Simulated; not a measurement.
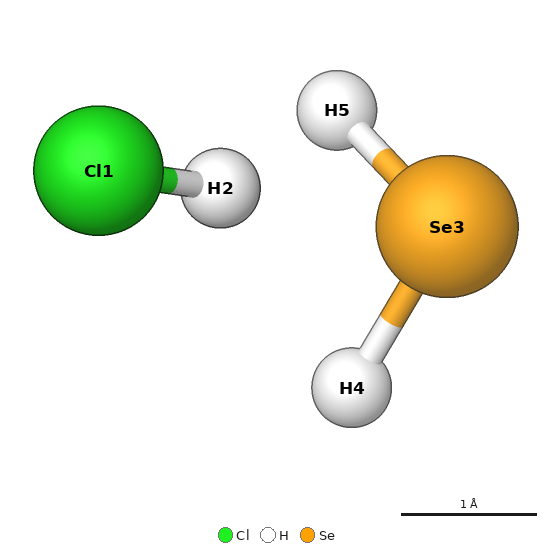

Source: calculation with the program.

Atoms carry their numbers in the input. Geometry: a pair of rigid molecules at a changed separation.

List the bonds and their lengths.

```tsv
bond	length (Å)	order
Cl1–H2	1.299	single
Se3–H4	1.468	single
Se3–H5	1.468	single
```

The PBE-D4/def2-TZVPPD run behind this (5 atoms in its input) needed 1.6 s (wall time) on 2 threads of Arm Neoverse V1. The host was shared, so the time is rough. The program was a development build.
